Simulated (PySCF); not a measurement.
# doublet CH5N+ at 6 levels

We compute a comparison of 6 runs (U-r2SCAN/STO-6G, UB3LYP/STO-6G, USVWN5/STO-6G, UMP2/STO-6G, NEVPT2(3,3)/STO-6G, ROCCSD(T)/STO-6G) of doublet CH5N+. The job is set up through a Python script.

Program for the calculation: PySCF 2.14.0.

2 further runs of the same task are left out: 2 set aside as unsound or not needed.

**1. The system as given**

CH5N+: 7 atoms, total charge +1, spin state doublet. As SMILES of the parent species, `CN`. Geometry: relaxed at PBE0-D4/def2-TZVP. That shape belongs to the parent species and isn't relaxed for this state.

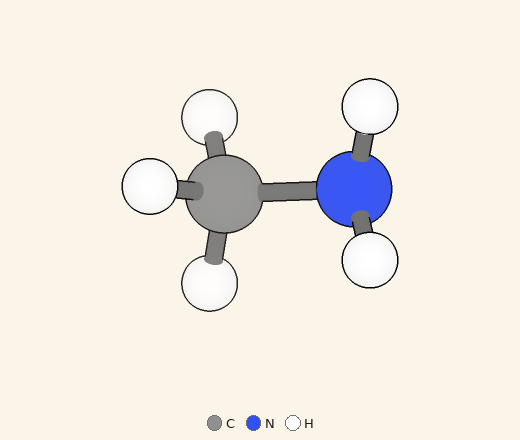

The structure, seen from a chosen angle (carbon grey, nitrogen blue, hydrogen white).

**2. The energy at U-r2SCAN/STO-6G (run 1)**

File mol.xyz:

```xyz
7

C     -0.473800    -0.138400    -0.281500
N      0.801600     0.390900     0.170500
H     -0.984400    -0.806400     0.427500
H     -0.327200    -0.690700    -1.212500
H     -1.150500     0.689300    -0.505500
H      1.448000    -0.360600     0.373500
H      0.686300     0.915800     1.027900
```

File job.py:

```python
from pyscf import gto, dft

molecule = gto.M(
    atom='mol.xyz',
    spin=1,
    basis='sto-6g',
    max_memory=1860,
    verbose=4,
    charge=1,
)

myscf = dft.UKS(molecule, xc='r2scan')
myscf.grids.level = 5
myscf.conv_tol = 1e-10
myscf.kernel()
if not myscf.converged:
    myscf = myscf.newton().run(myscf.mo_coeff, myscf.mo_occ)

energy = myscf.e_tot
print('E = %.10f Eh' % energy)
```

The run is started by

```sh
$ OMP_NUM_THREADS=1 python job.py
```

What it wrote:

```text
PySCF version 2.14.0

[... 59 lines left out ...]
WARN: HOMO -0.253363921368748 >= LUMO -0.253363921368749
[... 42 lines left out ...]
converged SCF energy = -95.2170343346212  <S^2> = 0.75353028  2S+1 = 2.0035272
E = -95.2170343346 Eh
```

It took 11 s on 1 thread of Intel Xeon Platinum 8259CL at 2.50GHz (Skylake/Cascade Lake), shared host; peak memory 0.21 GiB.

**3. The energy at UB3LYP/STO-6G (run 2)**

File input.py:

```python
from pyscf import gto, dft

mol = gto.M(
    atom='''
C       -0.473800      -0.138400      -0.281500
N        0.801600       0.390900       0.170500
H       -0.984400      -0.806400       0.427500
H       -0.327200      -0.690700      -1.212500
H       -1.150500       0.689300      -0.505500
H        1.448000      -0.360600       0.373500
H        0.686300       0.915800       1.027900
''',
    spin=1,
    verbose=4,
    charge=1,
    basis='sto-6g',
    max_memory=1860,
)

ks = dft.UKS(mol, xc='b3lyp')
ks.grids.level = 5
ks.conv_tol = 1e-10
ks.kernel()
if not ks.converged:
    ks = ks.newton().run(ks.mo_coeff, ks.mo_occ)

etot = ks.e_tot
print('E = %.10f Eh' % etot)
```

The run is started by

```sh
$ OMP_NUM_THREADS=1 python input.py
```

What it wrote:

```text
PySCF version 2.14.0

[... 97 lines left out ...]
converged SCF energy = -95.2611389715769  <S^2> = 0.75248652  2S+1 = 2.002485
E = -95.2611389716 Eh
```

It took 8.4 s on 1 thread of Intel Xeon Platinum 8259CL at 2.50GHz (Skylake/Cascade Lake), shared host; peak memory 0.2 GiB.

Runs 3 to 5 aren't shown in full; the table further down has their settings and results.

**4. A single-point energy at ROCCSD(T)/STO-6G (run 6)**

File input.py:

```python
from pyscf import gto, cc

mol = gto.M(
    atom=[
    ('C', (-0.473800, -0.138400, -0.281500)),
    ('N', (0.801600, 0.390900, 0.170500)),
    ('H', (-0.984400, -0.806400, 0.427500)),
    ('H', (-0.327200, -0.690700, -1.212500)),
    ('H', (-1.150500, 0.689300, -0.505500)),
    ('H', (1.448000, -0.360600, 0.373500)),
    ('H', (0.686300, 0.915800, 1.027900)),
],
    charge=1,
    spin=1,
    basis='sto-6g',
    max_memory=1860,
    verbose=4,
)

mf = mol.ROHF()
mf.conv_tol = 1e-10
mf.kernel()
if not mf.converged:
    mf = mf.newton().run(mf.mo_coeff, mf.mo_occ)

mycc = cc.CCSD(mf, frozen=2)
mycc.kernel()
e_t = mycc.ccsd_t()
etot = mycc.e_tot + e_t
print('E(%s) = %.9f' % ('CCSD(T)', etot))
```

The run is started by

```sh
$ OMP_NUM_THREADS=1 python input.py
```

What it wrote:

```text
PySCF version 2.14.0

[... 61 lines left out ...]
converged SCF energy = -94.6894640151295
[... 1 line left out ...]
WARN: RCCSD method does not support ROHF method. ROHF object is converted to UHF object and UCCSD method is called.
[... 12 lines left out ...]
Init t2, MP2 energy = -0.0936968507972929
[... 13 lines left out ...]
UCCSD converged
[... 2 lines left out ...]
E(CCSD(T)) = -94.821142927
```

It took 1.2 s on 1 thread of Intel Xeon Platinum 8259CL at 2.50GHz (Skylake/Cascade Lake), shared host; peak memory 0.12 GiB.

**5. Overview of the runs**

| run | level | integration grid | frozen core orbitals | energy (Eh) | HOMO energy (eV) | LUMO energy (eV) | ⟨S²⟩ | wall time |
| --- | --- | --- | --- | --- | --- | --- | --- | --- |
| 1 | U-r2SCAN/STO-6G | 5 | – | -95.217034 | -15.99 | -12.36 | 0.754 | 11 s |
| 2 | UB3LYP/STO-6G | 5 | – | -95.261139 | -16.92 | -12.00 | 0.752 | 8.4 s |
| 3 | USVWN5/STO-6G | 5 | – | -94.394763 | -15.07 | -13.17 | 0.752 | 5.1 s |
| 4 | UMP2/STO-6G | – | 2 | -94.785439 | -21.18 | -4.70 | 0.759 | 1.1 s |
| 5 | NEVPT2(3,3)/STO-6G | – | – | -94.788871 | – | – | – | 1.2 s |
| 6 | ROCCSD(T)/STO-6G | – | 2 | -94.821143 | – | – | 0.750 | 1.2 s |

**6. Summary of results**

| quantity | value |
| --- | --- |
| run 6: total energy | -94.82114 Eh |
| run 6: correlation energy (2 core orbitals frozen) | -131.7 mEh |
| run 6: (T) correction | -0.77 mEh |
| run 6: ⟨S²⟩ of the reference determinant | 0.750 |
| run 6: T1 diagnostic | 0.016 |

In words: Totals of different functionals can't be ranked against each other. In runs 1, 2, 3, 4, 5, 6 the basis is minimal, so the values are rough. All runs together took 28 s, the longest 11 s.
